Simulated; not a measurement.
C$_{6}$O$_{3}$S$_{3}$W (triplet)

Input

```
crystal:
  periodic: [false, false, false]
  atoms:
    - {symbol: W, position_ang: [-0.025128, 0.076433, 0.077733]}
    - {symbol: C, position_ang: [-0.015708, -0.444908, 2.049107]}
    - {symbol: S, position_ang: [0.017532, -0.840811, 3.574931]}
    - {symbol: C, position_ang: [0.010372, -0.006314, -2.070011]}
    - {symbol: O, position_ang: [0.052489, 0.079039, -3.222052]}
    - {symbol: C, position_ang: [2.002685, 0.151518, 0.145778]}
    - {symbol: S, position_ang: [3.557071, 0.258368, 0.253269]}
    - {symbol: C, position_ang: [-2.126236, 0.158198, 0.175890]}
    - {symbol: O, position_ang: [-3.275901, 0.238696, 0.264385]}
    - {symbol: C, position_ang: [-0.054020, 2.046207, -0.449541]}
    - {symbol: S, position_ang: [-0.062468, 3.576077, -0.832521]}
    - {symbol: C, position_ang: [-0.040950, -2.069480, -0.020612]}
    - {symbol: O, position_ang: [-0.039737, -3.223022, 0.053644]}
basis:
  gaussian: {orbitals: def2-TZVP, initial_orbitals: start.molden}
magnetization: {spin_polarized: true, initial_magnetization: 2}
hamiltonian: {xc: pbe0, dispersion: d4}
scf: {omitted_lower_state_checks: [starts]}
output: {orbitals: {seedname: orbitals}}
```

Command:

```sh
dft run in.yaml --threads 4 --pin off --events-out ev --progress --plain --max-ram 6963MiB
```

Geometry: PBE-D4/def2-SVP; core potentials replace the inner electrons of W.

All numbers below come from UKS PBE0-D4/def2-TZVP.

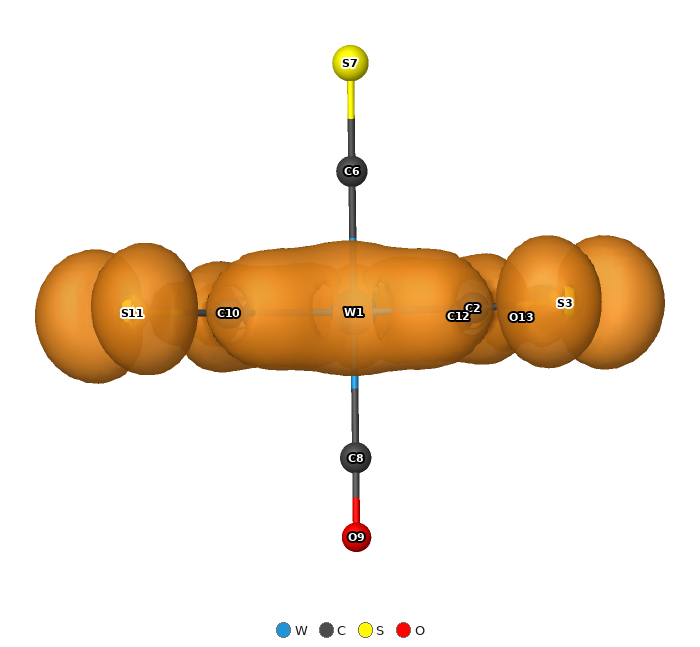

Figure 1. Isosurface of the spin density at +0.02 e/Å³ (orange), seen across its widest extent.

**Describe the spin distribution.**

The unpaired spin (2 electrons) lies mostly on W1 (about 0.4), S11 (about 0.4), S3 (about 0.4), C2 (about 0.3), C10 (about 0.3), C12 (about 0.1) and C4 (about 0.1), in electrons by Hirshfeld's partition.

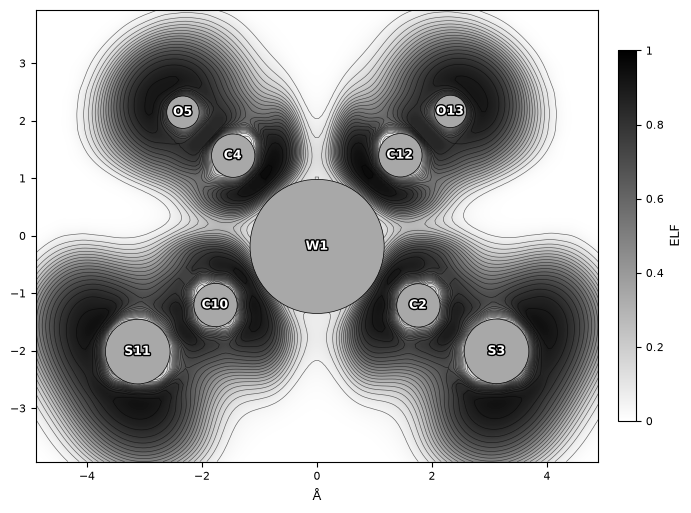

Figure 2. Electron localisation function on the plane of atoms C4, W1 and C10. Grey discs cover the atomic cores.

**What does the map show?**

Atoms in the plane: W, C, S and O.
C–O (1.16 Å): the ELF peaks at about 0.85 between the atoms (a short, multiple covalent bond).
C–S (1.58 Å): the ELF peaks at about 0.90 between the atoms; a covalent bond.
C–W (2.04 Å): the ELF peaks at about 0.90 in the valence shell of C, 0.7 Å from its nucleus, and is about 0.30 at the midpoint.
C–W (2.15 Å): the ELF is about 0.25 at the midpoint.
The ELF also peaks beside S11, S3, O13 and O5, away from the bonds: non-bonding electrons, paired or unpaired.

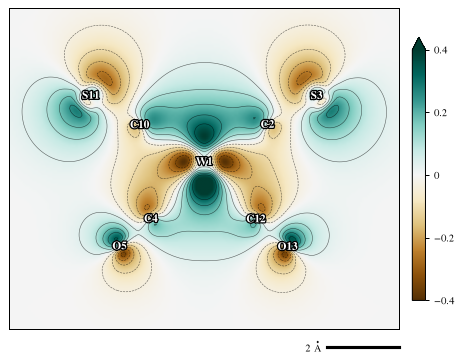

Figure 3. One frontier orbital on the plane of atoms C4, W1 and C12 (values in Å⁻³ᐟ²; the overall sign is arbitrary).

**Which orbital is it: HOMO (β) or LUMO (β)?**

The LUMO (β), at −4.59 eV. It lies mainly on W1 (about 30 %), S3 (about 15 %), S11 (about 15 %), C2 (about 5 %), C10 (about 5 %) and C12 (about 5 %).

Time and hardware: the PBE0-D4/def2-TZVP single point behind this (13 atoms in its input) took 44 s of wall time on 4 threads of Arm Neoverse V2. The host was shared, so the time is rough. The program was a development build.
